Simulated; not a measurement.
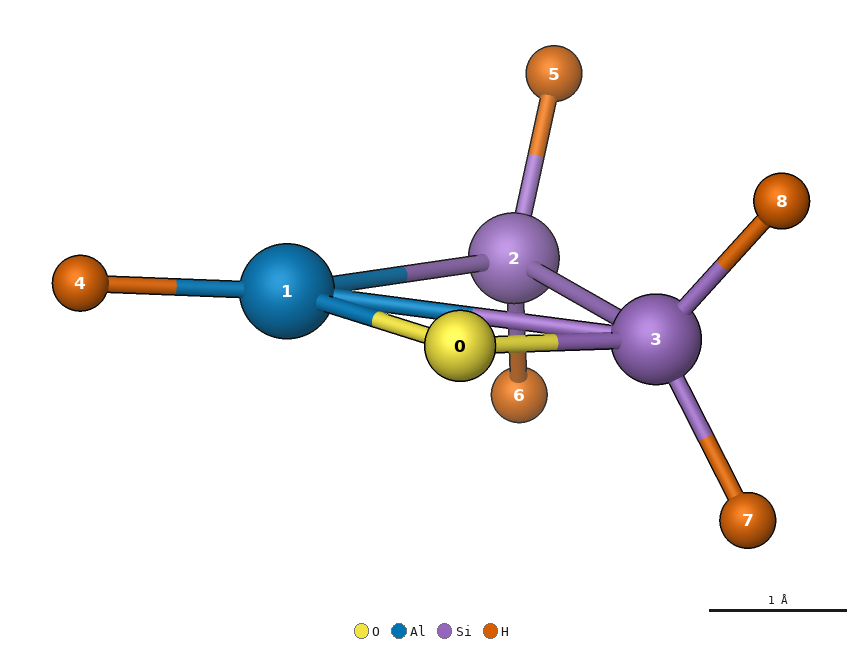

Starting geometry of the run. Atoms are numbered from 0, in the order of the input.

The calculation was set up as follows.

```yaml
crystal:
  periodic: [false, false, false]
  atoms:
    - {symbol: O, position_ang: [-1.392668, -0.304854, -0.776287]}
    - {symbol: Al, position_ang: [-0.239713, 0.753776, -1.507708]}
    - {symbol: Si, position_ang: [1.239888, 0.414624, 0.408898]}
    - {symbol: Si, position_ang: [-0.755439, -0.819540, 0.675307]}
    - {symbol: H, position_ang: [-0.498058, 1.445286, -2.905071]}
    - {symbol: H, position_ang: [1.476806, 1.537437, 1.356745]}
    - {symbol: H, position_ang: [2.497867, -0.360315, 0.229178]}
    - {symbol: H, position_ang: [-0.611147, -2.300757, 0.692842]}
    - {symbol: H, position_ang: [-1.629234, -0.411859, 1.809094]}
basis:
  gaussian: {orbitals: def2-SVP}
hamiltonian: {xc: {name: revPBE}, dispersion: d3bjatm}
md: {timestep: 1 fs, n_steps: 30, ensemble: nve, temperature: 1500, initial_velocities: maxwell_boltzmann, seed: 657}
```

It was started with:

```sh
dft run in.yaml --threads 2 --pin off --events-out ev --progress --plain --max-ram 4352MiB
```

What the program printed (its end):

```
mean field -24466.92767008 eV, -899.1430075962 hartree, gradient 5.2e-6 eV, S^2 0.000000; 1 other end points of the search recorded, 0 dependent functions left out
the calculation of the forces begins
reference -24466.92772230 eV, -899.1430095151 hartree; 27, 27 occupied and 66, 66 virtual orbitals, 1018 factors
md step    30: t =    30.00 fs  T =   369.5 K  F+E_penalty+E_count = -24467.42491618 eV  E_kin = 0.334363 eV  conserved = -24467.09055367 eV  (29 SCF iters, 3 dispersion substeps)
Total energy: -24467.42496839 eV, -899.1612829721 hartree
Atom 0 at    -1.362184    -0.332723    -0.762574 Å, force     0.724760     0.834755    -0.517442 eV/Å
Atom 1 at    -0.289538     0.855608    -1.703937 Å, force    -0.128596    -1.612615     2.241754 eV/Å
Atom 2 at     1.372016     0.483565     0.497457 Å, force    -2.151600    -1.241070    -1.006359 eV/Å
Atom 3 at    -0.868784    -0.917456     0.792939 Å, force     2.432767     1.273249    -2.653559 eV/Å
Atom 4 at    -0.562349     1.177451    -3.247936 Å, force    -0.020829     0.109291     0.081482 eV/Å
Atom 5 at     2.283326     1.222785     1.382143 Å, force     0.333985     0.557015     0.419338 eV/Å
Atom 6 at     2.124745    -0.789070     0.113042 Å, force     0.141818     0.220334    -0.111465 eV/Å
Atom 7 at    -0.291126    -2.285222     0.565154 Å, force    -0.174193    -0.235422     0.278574 eV/Å
Atom 8 at    -1.991862    -0.892259     1.660374 Å, force    -1.158113     0.094462     1.267676 eV/Å
Dipole moment:     0.025396     0.275193    -0.056737 e Å
```

Self-consistency was reached.

Time and hardware: the calculation behind this (9 atoms in its input) needed 50 s on 2 threads of Arm Neoverse V1. The host was shared, so the time is rough. The program was a development build.
